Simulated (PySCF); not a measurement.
# doublet CH2BCl2F+ at 6 levels

Aim: a comparison of 6 runs (UHF/STO-3G, UHF/3-21G, U-wB97M-V/6-31G*, UB2PLYP/6-31G*, UB3LYP/6-31G*, USCS-MP2/6-31G*) of doublet CH2BCl2F+. Input form: a Python script.

Program for the calculation: PySCF 2.14.0.

1 further run of the same task is left out (set aside as unsound or not needed).

## (1) The molecule

CH2BCl2F+ has 7 atoms, charge +1, and is taken as a doublet. As SMILES of the parent species, `FB(Cl)CCl`. The shape is that of a PBE0-D4/def2-TZVP optimisation. This is one conformer, not always the lowest. That shape belongs to the parent species and isn't relaxed for this state.

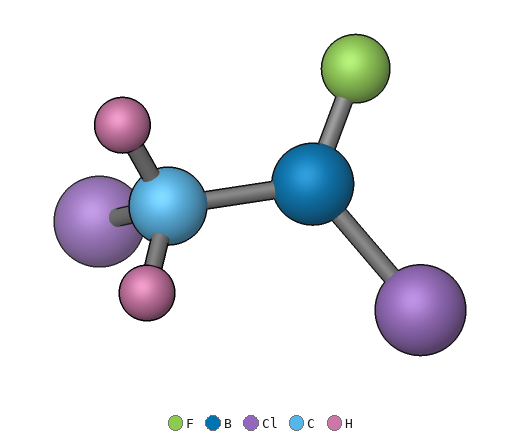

Viewed from a chosen angle; fluorine green, boron blue, chlorine purple, carbon blue, hydrogen pink.

## (2) The energy at UHF/STO-3G (run 1)

Input file calc.py:

```python
from pyscf import gto

system = gto.M(
    atom='''
F    1.449400  -0.768200   1.018700
B    0.354900  -0.746900   0.290100
Cl  -0.248500  -2.263700  -0.333500
C   -0.356700   0.616100  -0.021200
Cl   0.484700   1.203800  -1.493400
H   -0.209600   1.364300   0.756900
H   -1.413000   0.526600  -0.263300
''',
    max_memory=1860,
    verbose=3,
    basis='sto-3g',
    charge=1,
    spin=1,
)

mf = system.UHF()
mf.conv_tol = 1e-10
mf.kernel()
if not mf.converged:
    mf = mf.newton().run(mf.mo_coeff, mf.mo_occ)

energy = mf.e_tot
print(f'total energy: {energy:.8f} hartree')
```

Started as:

```bash
OMP_NUM_THREADS=1 python calc.py
```

Output:

```text
converged SCF energy = -1069.89643791473  <S^2> = 0.75285357  2S+1 = 2.0028515
total energy: -1069.89643791 hartree
```

It took 0.78 s on 1 thread of Arm Neoverse V2, shared host; peak memory 0.12 GiB.

## (3) A single-point energy at UHF/3-21G (run 2)

Input file geometry.xyz:

```xyz
7
CH2BCl2F
F      1.449400    -0.768200     1.018700
B      0.354900    -0.746900     0.290100
Cl    -0.248500    -2.263700    -0.333500
C     -0.356700     0.616100    -0.021200
Cl     0.484700     1.203800    -1.493400
H     -0.209600     1.364300     0.756900
H     -1.413000     0.526600    -0.263300
```

Input file run.py:

```python
from pyscf import gto, scf

mol = gto.M(
    atom='geometry.xyz',
    charge=1,
    max_memory=1860,
    spin=1,
    verbose=4,
    basis='3-21g',
)

myscf = scf.UHF(mol)
myscf.conv_tol = 1e-10
myscf.kernel()
if not myscf.converged:
    myscf = myscf.newton().run(myscf.mo_coeff, myscf.mo_occ)

e_final = myscf.e_tot
print('Final energy', e_final)
```

Started as:

```bash
OMP_NUM_THREADS=1 python run.py
```

Output:

```text
PySCF version 2.14.0

[... 155 lines left out ...]
converged SCF energy = -1076.5638335582  <S^2> = 0.75465197  2S+1 = 2.0046466
Final energy -1076.5638335582034
```

Wall time 1 s (1 thread of Arm Neoverse V2, shared host); peak memory 0.11 GiB.

Runs 3 to 5 aren't shown in full; the table further down has their settings and results.

## (4) The energy at USCS-MP2/6-31G(d) (spherical functions) (run 6)

Input file job.py:

```python
from pyscf import gto, mp

mol = gto.M(
    atom='''
F      2.738969    -1.451688     1.925064
B      0.670664    -1.411436     0.548210
Cl    -0.469597    -4.277773    -0.630224
C     -0.674065     1.164260    -0.040062
Cl     0.915950     2.274852    -2.822117
H     -0.396087     2.578153     1.430334
H     -2.670183     0.995130    -0.497565
''',
    unit='bohr',
    max_memory=1860,
    basis='6-31g*',
    charge=1,
    verbose=3,
    spin=1,
)

calc0 = mol.UHF()
calc0.conv_tol = 1e-10
calc0.kernel()
if not calc0.converged:
    calc0 = calc0.newton().run(calc0.mo_coeff, calc0.mo_occ)

pt = mp.MP2(calc0, frozen=13).run()
e_final = calc0.e_tot + 1.2 * pt.e_corr_os + pt.e_corr_ss / 3
print('E = %.10f Eh' % e_final)
```

Started as:

```bash
OMP_NUM_THREADS=1 python job.py
```

Output:

```text
converged SCF energy = -1081.83238544797  <S^2> = 0.75921236  2S+1 = 2.0091912
E(UMP2) = -1082.44029095012  E_corr = -0.607905502153795
E(SCS-UMP2) = -1082.42204235947  E_corr = -0.589656911498851
E = -1082.4220423595 Eh
```

Run time: 3.6 s. Hardware: 1 thread of Arm Neoverse V2, shared host; peak memory 0.19 GiB.

## (5) Overview of the runs

| run | level | integration grid | nlc grid | energy (Eh) | HOMO energy (eV) | LUMO energy (eV) | ⟨S²⟩ | wall time |
| --- | --- | --- | --- | --- | --- | --- | --- | --- |
| 1 | UHF/STO-3G | – | – | -1069.896438 | -16.23 | -8.88 | 0.753 | 0.78 s |
| 2 | UHF/3-21G | – | – | -1076.563834 | -17.82 | -9.68 | 0.755 | 1 s |
| 3 | U-wB97M-V/6-31G* (spherical functions) | 5 | 1 | -1083.958445 | -16.87 | -11.49 | 0.754 | 4 min |
| 4 | UB2PLYP/6-31G* (spherical functions) | 5 | – | -1083.610223 | -15.65 | -12.14 | 0.757 | 61 s |
| 5 | UB3LYP/6-31G* (spherical functions) | 5 | – | -1084.093901 | -14.82 | -13.31 | 0.753 | 52 s |
| 6 | USCS-MP2/6-31G* (spherical functions) | – | – | -1082.422042 | -17.55 | -9.18 | 0.759 | 3.6 s |

## (6) What came out

| quantity | value |
| --- | --- |
| run 6: total energy | -1082.42204 Eh |
| run 6: HOMO energy (Hartree–Fock orbitals) (highest over α and β) | -17.55 eV |
| run 6: LUMO energy (Hartree–Fock orbitals) (lowest over α and β) | -9.18 eV |
| run 6: correlation energy (13 core orbitals frozen) | -589.7 mEh |
| run 6: ⟨S²⟩ of the reference determinant | 0.759 |

Totals of different functionals can't be ranked against each other. In run 1 the basis is minimal, so the values are rough. All runs together took 6 min, the longest 4 min.
